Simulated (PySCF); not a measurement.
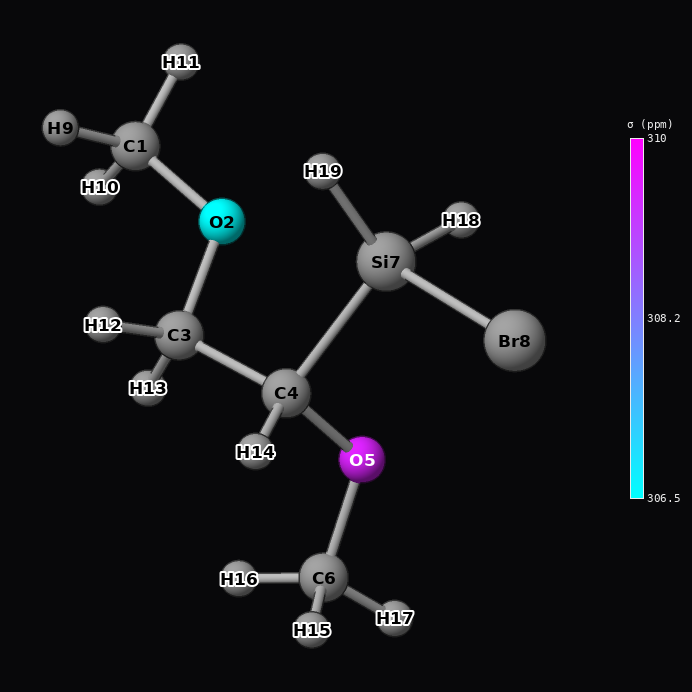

Atoms are coloured by their isotropic NMR shieldings (O only, the others grey). Computed geometry: GFN2-xTB optimisation. No frequency run is at hand to confirm it as a minimum. Properties computed with GIAO PBE0/pcSseg-1 NMR shielding, non-relativistic, gas phase (PySCF 2.14.0).

Give the isotropic NMR shieldings of the O atoms atom by atom.

| atom | σ (ppm) |
| --- | --- |
| O2 | 306.5 |
| O5 | 309.5 |

The geometry is semi-empirical. Around Br, Si such bond lengths and angles can be off by a tenth of an ångström or more and by several degrees, and values that hang on the shape move with them.

Timing: the PBE0/pcSseg-1 NMR shielding run behind this (19 atoms in its input) took 2.2 min of wall time on one thread of Intel Xeon at 2.5 GHz, with a peak memory of 1.1 GiB. The host was shared with other jobs.
